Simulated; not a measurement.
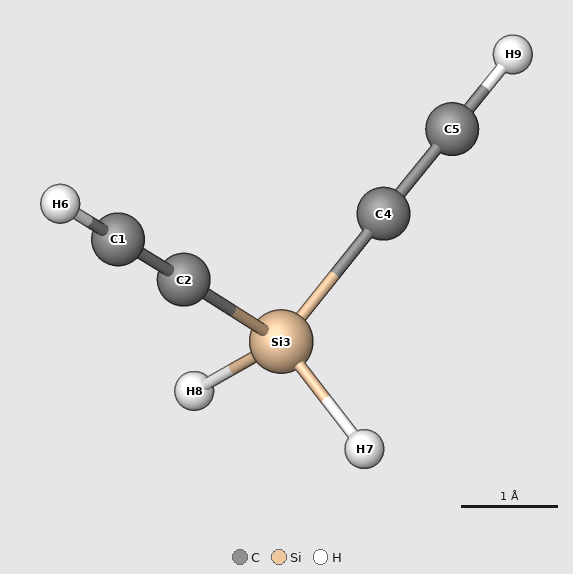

Figure 1. The input geometry (ball-and-stick view, seen at a tilt; atoms are numbered from 1 in the order of the input). Bond lengths as drawn: C–C 1.23 Å, C–H 1.08 Å, C–Si 1.84 Å and H–Si 1.50 Å.

# C4H4Si: frequency calculation

The run: frequency calculation of C4H4Si. Method and program: PBE/def2-SVP, RKS.

The geometry was optimised with PBE/def2-SVP. Figures and captions count atoms from 1; the log counts them from 0 in places.

## Log
```
Functional definition: PBE
  name "PBE"
  parameter kappa = 0.804
  parameter beta = 0.06672455060314922
  exchange = pbe_x(kappa = kappa, mu = beta*pi^2/3)
  correlation = pbe_c(beta = beta)
1060 factors; their error is unknown
mean field evaluation 1: about -12062.8917 eV, gradient 5.5e1 eV
mean field evaluation 2: about -12055.7945 eV, gradient 7.4e1 eV
mean field evaluation 4: about -12071.3688 eV, gradient 1.2e1 eV
mean field evaluation 8: about -12071.7503 eV, gradient 1.8e-1 eV
mean field evaluation 16: about -12071.7000 eV, gradient 8.4e-5 eV
mean field -12071.70001091 eV, -443.6267929088 hartree, gradient 1.7e-5 eV, S^2 0.000000; 0 other end points of the search recorded, 0 dependent functions left out
the calculation of the forces begins
reference -12071.70004684 eV, -443.6267942293 hartree; 21, 21 occupied and 73, 73 virtual orbitals, 1060 factors
these checks for a lower state are left out or cut short: stability, starts, cluster_reference, orbital_swaps, neighbouring_geometries, increment
1060 factors; their error is unknown
mean field -12071.69983787 eV, -443.6267865497 hartree, gradient 2.0e-6 eV, S^2 0.000000; 0 other end points of the search recorded, 0 dependent functions left out
[... from here on the field's lines of each further geometry are left out, up to the last ...]
the calculation of the forces begins
reference -12071.70004161 eV, -443.6267940370 hartree; 21, 21 occupied and 73, 73 virtual orbitals, 1060 factors
these checks for a lower state are left out or cut short: stability, starts, cluster_reference, orbital_swaps, neighbouring_geometries, increment
1060 factors; their error is unknown
mean field -12071.70000702 eV, -443.6267927659 hartree, gradient 1.6e-6 eV, S^2 0.000000; 0 other end points of the search recorded, 0 dependent functions left out
the calculation of the forces begins
reference -12071.70004296 eV, -443.6267940864 hartree; 21, 21 occupied and 73, 73 virtual orbitals, 1060 factors
Total energy: -12071.70004684 eV, -443.6267942293 hartree
Atom 0 at     2.019322    -0.072283     1.718354 Å, force    -0.000513     0.000589     0.000256 eV/Å
Atom 1 at     1.262050    -0.324305     0.784569 Å, force     0.000311    -0.000356    -0.000101 eV/Å
Atom 2 at     0.139757    -0.715805    -0.617925 Å, force    -0.000155     0.000775     0.000699 eV/Å
Atom 3 at    -1.269774     0.463760    -0.658559 Å, force    -0.000185    -0.000196    -0.000400 eV/Å
Atom 4 at    -2.216158     1.246002    -0.695771 Å, force     0.000264     0.000435     0.000653 eV/Å
Atom 5 at     2.685718     0.151157     2.541831 Å, force     0.000115    -0.000269    -0.000220 eV/Å
Atom 6 at     0.904392    -0.618952    -1.906422 Å, force     0.000061    -0.000262    -0.000391 eV/Å
Atom 7 at    -0.387272    -2.112335    -0.456014 Å, force     0.000072    -0.000444    -0.000223 eV/Å
Atom 8 at    -3.049635     1.936260    -0.727164 Å, force     0.000030    -0.000273    -0.000272 eV/Å
Dipole moment:    -0.016998     0.092949     0.080580 e Å
Vibrations: 94.65 215.04 231.24 234.43 380.37 591.54 596.26 656.22 696.72 697.38 704.66 705.81 721.17 835.33 905.73 2087.68 2088.57 2178.50 2181.39 3389.65 3389.98 cm⁻¹, zero-point energy 1.461916 eV
```

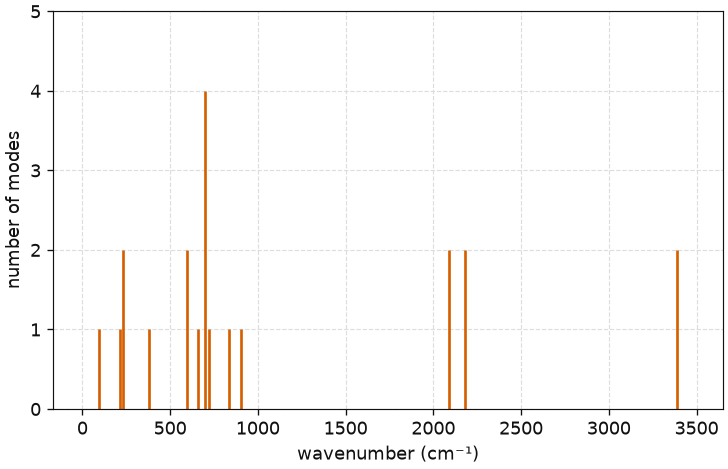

Figure 2. Harmonic vibrational wavenumbers from the force constants; neighbouring modes closer than 15 cm⁻¹ are counted in one stick. 21 modes from 95 to 3390 cm⁻¹, none imaginary.

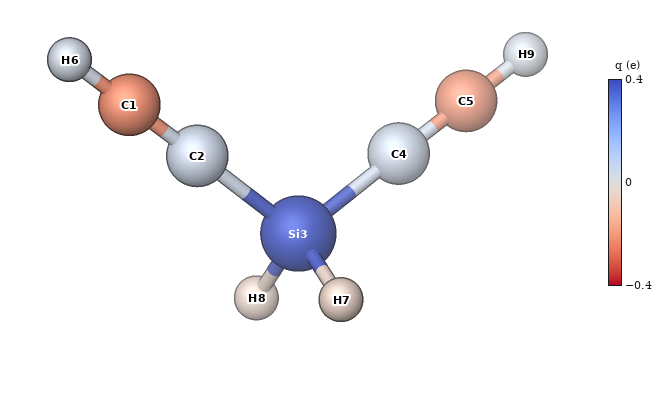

Figure 3. Mulliken charges, as the colour of each atom (ball-and-stick view, seen at a tilt; atoms are numbered from 1 in the order of the input). By element: C −0.21 to +0.04, Si +0.38 and H −0.04 to +0.03 e.

The run was set up as follows.

## Input file
```yaml
crystal:
  periodic: [false, false, false]
  atoms:
    - {symbol: C, position_ang: [2.019322, -0.072283, 1.718354]}
    - {symbol: C, position_ang: [1.262050, -0.324305, 0.784569]}
    - {symbol: Si, position_ang: [0.139757, -0.715805, -0.617925]}
    - {symbol: C, position_ang: [-1.269774, 0.463760, -0.658559]}
    - {symbol: C, position_ang: [-2.216158, 1.246002, -0.695771]}
    - {symbol: H, position_ang: [2.685718, 0.151157, 2.541831]}
    - {symbol: H, position_ang: [0.904392, -0.618952, -1.906422]}
    - {symbol: H, position_ang: [-0.387272, -2.112335, -0.456014]}
    - {symbol: H, position_ang: [-3.049635, 1.936260, -0.727164]}
basis:
  gaussian: {orbitals: def2-SVP}
hamiltonian: {xc: pbe}
phonons: {temperatures: {t_min: 298.15, t_max: 298.15, t_step: 1}}
```

Launch command:
```bash
dft run in.yaml --threads 1 --pin off --max-ram 3480MiB --events-out events.jsonl --progress --plain --runs-dir runs
```

## Key numbers

| quantity | value |
| --- | --- |
| outcome | converged |
| total energy | −443.626794 hartree |
| basis functions | 94 |
| largest force | 0.001 eV/Å |
| zero-point energy | 0.053724 hartree |
| dipole moment | 0.60 D |
| wavenumbers, lowest and highest | 95 and 3390 cm⁻¹ |
| hardware | 1 thread of Intel Xeon (Granite Rapids), 32 GiB of memory available, shared host |
| wall time | 43 s |
| peak memory | 0.14 GiB |
